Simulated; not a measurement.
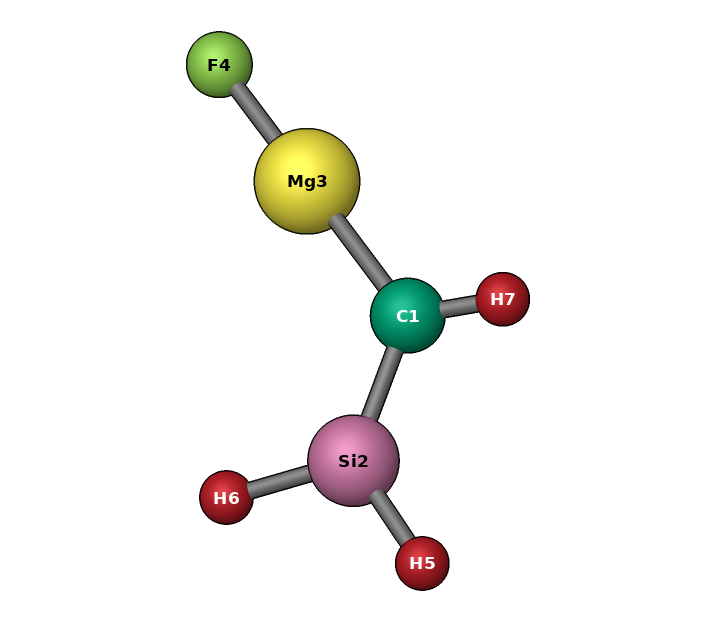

The questions are on Mulliken charges. The geometry was computed by an optimisation with PBE-D4/def2-SVP. No frequency run is at hand to confirm it as a minimum. Method: RKS PBE-D4/def2-SVP.

List the Mulliken charges.

```
atom  value (e)
  C1      −0.50
 Si2       0.25
 Mg3       0.67
  F4      −0.42
  H5      −0.04
  H6      −0.05
  H7       0.09
```

Mulliken values depend strongly on the basis set and can even reverse the polarity of a bond.

Time and hardware: the run behind this (7 atoms in its input) took 11 s of wall time on 2 threads of Arm Neoverse V1. The host was shared, and the program was a development build.
